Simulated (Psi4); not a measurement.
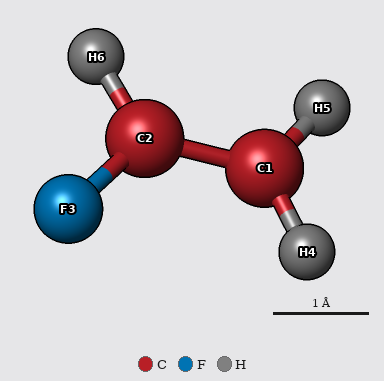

*The input geometry (ball-and-stick view, seen at a tilt; atoms are numbered from 1 in the order of the input).*

Bond lengths as drawn: C–C 1.32 Å, C–F 1.34 Å and C–H 1.08 Å.

# C$_{2}$H$_{3}$F: single-point calculation

- system: C$_{2}$H$_{3}$F, multiplicity 3
- method: HF/def2-TZVP, UHF (Psi4 1.11)

The geometry is that of the parent species in another charge or spin state. The geometry comes from this level: PBE0-D4/def2-TZVP.

## Input file (input.json)
```
{
  "schema_name": "qcschema_input",
  "schema_version": 1,
  "molecule": {
    "schema_name": "qcschema_molecule",
    "schema_version": 2,
    "symbols": ["C", "C", "F", "H", "H", "H"],
    "geometry": [-1.01327115, 0.14437508, -0.83677073, 0.9259658, -0.03080254, 0.71167086, 1.82585338, -2.25330943, 1.50327713, -1.9726851, -1.518017, -1.54315035, -1.66333693, 1.99196031, -1.41672768, 1.9768425, 1.54466213, 1.49420645],
    "molecular_charge": 0,
    "molecular_multiplicity": 3,
    "fix_symmetry": "c1",
    "fix_com": true,
    "fix_orientation": true
  },
  "driver": "energy",
  "model": {
    "method": "scf",
    "basis": "def2-TZVP"
  },
  "keywords": {
    "reference": "uhf",
    "puream": true,
    "e_convergence": 1e-09,
    "d_convergence": 1e-08,
    "scf_type": "pk",
    "maxiter": 200,
    "scf_properties": ["DIPOLE", "QUADRUPOLE", "WIBERG_LOWDIN_INDICES"]
  }
}
```

Machine: 1 thread of Intel Xeon @ 2.90GHz (Ice Lake), 64 GiB of memory available, shared host.

Run as:
```bash
psi4 --qcschema input.json -n 1 --memory 1600MB
```

## Log
```
Psi4 1.11 release

   => Loading Basis Set <=

    Name: DEF2-TZVP
    Role: ORBITAL
    Keyword: BASIS

         ---------------------------------------------------------
                                   SCF
                              UHF Reference
                        1 Threads,   1525 MiB Core
         ---------------------------------------------------------

  ==> Geometry <==

    Molecular point group: c1
    Full point group: C1

    Geometry (in Bohr), charge = 0, multiplicity = 3:

       Center              X                  Y                   Z               Mass
    ------------   -----------------  -----------------  -----------------  -----------------
         C           -1.013271150000     0.144375080000    -0.836770730000    12.000000000000
         C            0.925965800000    -0.030802540000     0.711670860000    12.000000000000
         F            1.825853380000    -2.253309430000     1.503277130000    18.998403162730
         H           -1.972685100000    -1.518017000000    -1.543150350000     1.007825032230
         H           -1.663336930000     1.991960310000    -1.416727680000     1.007825032230
         H            1.976842500000     1.544662130000     1.494206450000     1.007825032230

  Running in c1 symmetry.

  Rotational constants: A =      2.09679  B =      0.25354  C =      0.22621 [cm^-1]
  Rotational constants: A =  62860.24830  B =   7601.06253  C =   6781.74218 [MHz]
  Nuclear repulsion =   67.793297876399720

  Charge       = 0
  Multiplicity = 3
  Electrons    = 24
  Nalpha       = 13
  Nbeta        = 11

  ==> Algorithm <==

  SCF Algorithm Type is PK.
  DIIS enabled.
  MOM disabled.
  Fractional occupation disabled.
  Guess Type is SAD.
  Energy threshold   = 1.00e-09
  Density threshold  = 1.00e-08
  Integral threshold = 1.00e-12

  ==> Primary Basis <==

  Basis Set: DEF2-TZVP
    Blend: DEF2-TZVP
    Number of shells: 45
    Number of basis functions: 111
    Number of Cartesian functions: 126
    Spherical Harmonics?: true
    Max angular momentum: 3

  ==> Integral Setup <==

  Using in-core PK algorithm.
   Calculation information:
      Number of atoms:                   6
      Number of AO shells:              45
      Number of primitives:             78
      Number of atomic orbitals:       126
      Number of basis functions:       111

      Integral cutoff                 1.00e-12
      Number of threads:                 1

  Performing in-core PK
  Using 38644872 doubles for integral storage.
  We computed 513026 shell quartets total.
  Whereas there are 536130 unique shell quartets.

  ==> DiskJK: Disk-Based J/K Matrices <==

    J tasked:                  Yes
    K tasked:                  Yes
    wK tasked:                  No
    Memory [MiB]:             1144
    Schwarz Cutoff:          1E-12

  Minimum eigenvalue in the overlap matrix is 1.8363302116E-04.
  Reciprocal condition number of the overlap matrix is 2.6776871184E-05.
    Using symmetric orthogonalization.

  ==> Pre-Iterations <==

  SCF Guess: Superposition of Atomic Densities via on-the-fly atomic UHF (no occupation information).

   -------------------------
    Irrep   Nso     Nmo
   -------------------------
     A        111     111
   -------------------------
    Total     111     111
   -------------------------

  ==> Iterations <==

                        Total Energy        Delta E     RMS |[F,P]|

   @UHF iter SAD:  -176.21631097714544   -1.76216e+02   0.00000e+00
   @UHF iter   1:  -176.76023792835068   -5.43927e-01   2.84137e-03 DIIS/ADIIS
   @UHF iter   2:  -176.81776901874093   -5.75311e-02   9.25170e-04 DIIS/ADIIS
   @UHF iter   3:  -176.82530048671907   -7.53147e-03   3.36353e-04 DIIS/ADIIS
   @UHF iter   4:  -176.82725427705324   -1.95379e-03   1.37648e-04 DIIS/ADIIS
   @UHF iter   5:  -176.82763388552956   -3.79608e-04   7.09304e-05 DIIS
   @UHF iter   6:  -176.82774098791401   -1.07102e-04   3.13683e-05 DIIS
   @UHF iter   7:  -176.82775417217917   -1.31843e-05   1.11865e-05 DIIS
   @UHF iter   8:  -176.82775591909558   -1.74692e-06   4.05288e-06 DIIS
   @UHF iter   9:  -176.82775618491195   -2.65816e-07   1.55868e-06 DIIS
   @UHF iter  10:  -176.82775622602486   -4.11129e-08   4.89857e-07 DIIS
   @UHF iter  11:  -176.82775623008109   -4.05623e-09   1.54076e-07 DIIS
   @UHF iter  12:  -176.82775623049668   -4.15582e-10   4.94718e-08 DIIS
   @UHF iter  13:  -176.82775623054340   -4.67253e-11   1.64470e-08 DIIS
   @UHF iter  14:  -176.82775623054883   -5.42855e-12   5.84553e-09 DIIS
  Energy and wave function converged.

  ==> Post-Iterations <==

   @Spin Contamination Metric:   2.222781058E-02
   @S^2 Expected:                2.000000000E+00
   @S^2 Observed:                2.022227811E+00
   @S   Expected:                1.000000000E+00
   @S   Observed:                1.000000000E+00

    Orbital Energies [Eh]
    ---------------------

    Alpha Occupied:

       1A    -26.304388     2A    -11.296992     3A    -11.241414
       4A     -1.627722     5A     -1.107410     6A     -0.859136
       7A     -0.739358     8A     -0.726404     9A     -0.695705
      10A     -0.597169    11A     -0.557377    12A     -0.529080
      13A     -0.246264

    Alpha Virtual:

      14A      0.170485    15A      0.183353    16A      0.211820
      17A      0.229107    18A      0.291860    19A      0.299638
      20A      0.307798    21A      0.380138    22A      0.408449
      23A      0.416547    24A      0.499648    25A      0.526743
      26A      0.578899    27A      0.611420    28A      0.681039
      29A      0.711647    30A      0.748167    31A      0.824666
      32A      0.825662    33A      0.854609    34A      0.911143
      35A      0.947696    36A      1.041639    37A      1.059685
      38A      1.163134    39A      1.174667    40A      1.282832
      41A      1.303247    42A      1.426084    43A      1.461178
      44A      1.593549    45A      1.636707    46A      1.758194
      47A      1.797847    48A      1.844640    49A      1.935026
      50A      1.968587    51A      2.031611    52A      2.056501
      53A      2.076744    54A      2.192679    55A      2.226816
      56A      2.346908    57A      2.460270    58A      2.488886
      59A      2.580542    60A      2.595653    61A      2.631670
      62A      2.716164    63A      2.765269    64A      2.818145
      65A      2.855842    66A      2.887365    67A      3.015063
      68A      3.032728    69A      3.080003    70A      3.144589
      71A      3.248798    72A      3.257970    73A      3.343684
      74A      3.360588    75A      3.390808    76A      3.421081
      77A      3.449459    78A      3.555390    79A      3.594662
      80A      3.645051    81A      3.685470    82A      3.712635
      83A      3.818258    84A      3.897556    85A      4.026932
      86A      4.215706    87A      4.255361    88A      4.279151
      89A      4.443551    90A      4.534507    91A      4.656974
      92A      4.733787    93A      4.900189    94A      4.998445
      95A      5.251793    96A      5.714501    97A      7.393125
      98A      7.397766    99A      7.500285   100A      7.537411
     101A      7.762920   102A      7.912206   103A      7.978725
     104A      8.931278   105A      8.999901   106A      9.358864
     107A      9.474217   108A      9.596436   109A     23.116055
     110A     23.836533   111A     58.905648

    Beta Occupied:

       1A    -26.298900     2A    -11.271439     3A    -11.219241
       4A     -1.611654     5A     -1.003246     6A     -0.805891
       7A     -0.727340     8A     -0.669779     9A     -0.647254
      10A     -0.585069    11A     -0.545333

    Beta Virtual:

      12A      0.032870    13A      0.179010    14A      0.193331
      15A      0.218910    16A      0.231396    17A      0.242976
      18A      0.296315    19A      0.329099    20A      0.375886
      21A      0.418479    22A      0.435241    23A      0.519532
      24A      0.520163    25A      0.534709    26A      0.621968
      27A      0.649010    28A      0.719964    29A      0.737713
      30A      0.778869    31A      0.836225    32A      0.851479
      33A      0.918920    34A      0.940794    35A      0.968684
      36A      1.082881    37A      1.100145    38A      1.176670
      39A      1.185602    40A      1.334601    41A      1.340217
      42A      1.436341    43A      1.480916    44A      1.617546
      45A      1.749111    46A      1.784734    47A      1.857326
      48A      1.881195    49A      1.947026    50A      1.988711
      51A      2.034252    52A      2.080683    53A      2.087525
      54A      2.210786    55A      2.245011    56A      2.369153
      57A      2.479723    58A      2.508240    59A      2.597970
      60A      2.610888    61A      2.644238    62A      2.730045
      63A      2.779870    64A      2.867844    65A      2.882416
      66A      2.906286    67A      3.033649    68A      3.081558
      69A      3.089296    70A      3.179775    71A      3.258197
      72A      3.294423    73A      3.405104    74A      3.408110
      75A      3.420602    76A      3.463809    77A      3.466238
      78A      3.571884    79A      3.634649    80A      3.668910
      81A      3.717152    82A      3.762732    83A      3.838902
      84A      3.930585    85A      4.042447    86A      4.224663
      87A      4.283154    88A      4.291501    89A      4.458509
      90A      4.547091    91A      4.704493    92A      4.750234
      93A      4.920391    94A      5.010041    95A      5.262574
      96A      5.722064    97A      7.399543    98A      7.404207
      99A      7.504109   100A      7.541425   101A      7.769351
     102A      7.914670   103A      7.978902   104A      8.945688
     105A      9.014304   106A      9.370160   107A      9.474298
     108A      9.598746   109A     23.131875   110A     23.852952
     111A     58.908913

    Final Occupation by Irrep:
              A
    DOCC [    11 ]
    SOCC [     2 ]
    NA   [    13 ]
    NB   [    11 ]

  @UHF Final Energy:  -176.82775623054883

   => Energetics <=

    Nuclear Repulsion Energy =             67.7932978763997198
    One-Electron Energy =                -377.3285457413053336
    Two-Electron Energy =                 132.7074916343567850
    Total Energy =                       -176.8277562305488289

  UHF NO Occupations:
  HONO-2 :   11  A 1.9951140
  HONO-1 :   12  A 1.0000000
  HONO-0 :   13  A 1.0000000
  LUNO+0 :   14  A 0.0048860
  LUNO+1 :   15  A 0.0036534
  LUNO+2 :   16  A 0.0009139
  LUNO+3 :   17  A 0.0008051

Computation Completed

Properties will be evaluated at   0.000000,   0.000000,   0.000000 [a0]

Properties computed using the SCF density matrix

 Multipole Moments:

 ------------------------------------------------------------------------------------
     Multipole            Electronic (a.u.)      Nuclear  (a.u.)        Total (a.u.)
 ------------------------------------------------------------------------------------

 L = 1.  Multiply by 2.5417464519 to convert [e a0] to [Debye]
 Dipole X            :        -14.5202373           14.2496688           -0.2705685
 Dipole Y            :         18.1394769          -17.5797442            0.5597327
 Dipole Z            :        -11.5474208           11.3132234           -0.2341975
 Magnitude           :                                                    0.6643466

 L = 2.  Multiply by 1.3450342976 to convert [e a0^2] to [Debye ang]
 Quadrupole XX       :        -65.6507736           51.8745341          -13.7762395
 Quadrupole XY       :         36.6388151          -35.3419708            1.2968443
 Quadrupole XZ       :        -42.0034132           42.0984797            0.0950665
 Quadrupole YY       :        -67.7955224           54.4856508          -13.3098716
 Quadrupole YZ       :         30.5096279          -29.5140102            0.9956177
 Quadrupole ZZ       :        -48.0941815           34.1996264          -13.8945551
 Traceless XX        :         -5.1372811            5.0212637           -0.1160174
 Traceless YY        :         -7.2820299            7.6323804            0.3503505
 Traceless ZZ        :         12.4193110          -12.6536440           -0.2343331

 ------------------------------------------------------------------------------------

  Wiberg Bond Indices using Orthogonal Lowdin Orbitals:

  Total Bond Index:
  Irrep: 1 Size: 6 x 6

                 1                   2                   3                   4                   5

    1     0.00000000000000     1.71640617929726     0.13542509307507     0.90543025095988     0.89962835153088
    2     1.71640617929726     0.00000000000000     1.74216688544548     0.11615863593364     0.12468362476735
    3     0.13542509307507     1.74216688544548     0.00000000000000     0.00544376315945     0.00667245129403
    4     0.90543025095988     0.11615863593364     0.00544376315945     0.00000000000000     0.02820422510455
    5     0.89962835153088     0.12468362476735     0.00667245129403     0.02820422510455     0.00000000000000
    6     0.10605324330744     0.90041428048844     0.04299944315345     0.00891792235583     0.00370984935062

                 6

    1     0.10605324330744
    2     0.90041428048844
    3     0.04299944315345
    4     0.00891792235583
    5     0.00370984935062
    6     0.00000000000000

  Alpha Contribution:
  Irrep: 1 Size: 6 x 6

                 1                   2                   3                   4                   5

    1     0.00000000000000     1.05362422299139     0.06719482133283     0.46414958883927     0.46066530304699
    2     1.05362422299139     0.00000000000000     0.84732932139652     0.06090512446422     0.06505973985366
    3     0.06719482133283     0.84732932139652     0.00000000000000     0.00273320095648     0.00374500147507
    4     0.46414958883927     0.06090512446422     0.00273320095648     0.00000000000000     0.01421061767912
    5     0.46066530304699     0.06505973985366     0.00374500147507     0.01421061767912     0.00000000000000
    6     0.05640158044972     0.46090610109320     0.02246561745784     0.00460772514476     0.00186239277269

                 6

    1     0.05640158044972
    2     0.46090610109320
    3     0.02246561745784
    4     0.00460772514476
    5     0.00186239277269
    6     0.00000000000000

  Beta Contribution:
  Irrep: 1 Size: 6 x 6

                 1                   2                   3                   4                   5

    1     0.00000000000000     0.66278195630587     0.06823027174224     0.44128066212061     0.43896304848389
    2     0.66278195630587     0.00000000000000     0.89483756404896     0.05525351146941     0.05962388491370
    3     0.06823027174224     0.89483756404896     0.00000000000000     0.00271056220297     0.00292744981897
    4     0.44128066212061     0.05525351146941     0.00271056220297     0.00000000000000     0.01399360742543
    5     0.43896304848389     0.05962388491370     0.00292744981897     0.01399360742543     0.00000000000000
    6     0.04965166285772     0.43950817939524     0.02053382569562     0.00431019721107     0.00184745657792

                 6

    1     0.04965166285772
    2     0.43950817939524
    3     0.02053382569562
    4     0.00431019721107
    5     0.00184745657792
    6     0.00000000000000

  Atomic Valences:

 #  #
 Irrep: 1
      1:    3.762943118170528
      2:    4.599829605932177
      3:    1.932707636127490
      4:    1.064154797513345
      5:    1.062898502047427
      6:    1.062094738655778

	total time  =          4 seconds =       0.07 minutes

    Psi4 run time: 0:00:04.01
```

## File result.json
```
{
 "driver": "energy",
 "model": {
  "method": "scf",
  "basis": "def2-TZVP"
 },
 "success": true,
 "return_result": -176.82775623054883,
 "properties": {
  "calcinfo_nbasis": 111,
  "calcinfo_nmo": 111,
  "calcinfo_nalpha": 13,
  "calcinfo_nbeta": 11,
  "calcinfo_natom": 6,
  "nuclear_repulsion_energy": 67.79329787639972,
  "return_energy": -176.82775623054883,
  "scf_one_electron_energy": -377.32854574130533,
  "scf_two_electron_energy": 132.70749163435678,
  "scf_dipole_moment": [-0.27056846526876654, 0.5597326982463819, -0.23419746816621334],
  "scf_total_energy": -176.82775623054883,
  "scf_iterations": 14
 }
}
```

## Results in brief

- outcome: converged
- total energy: −176.827756 hartree
- basis functions: 111
- ⟨S²⟩: 2.022
- dipole moment: 1.69 D
- wall time: 5.1 s
- peak memory: 0.48 GiB
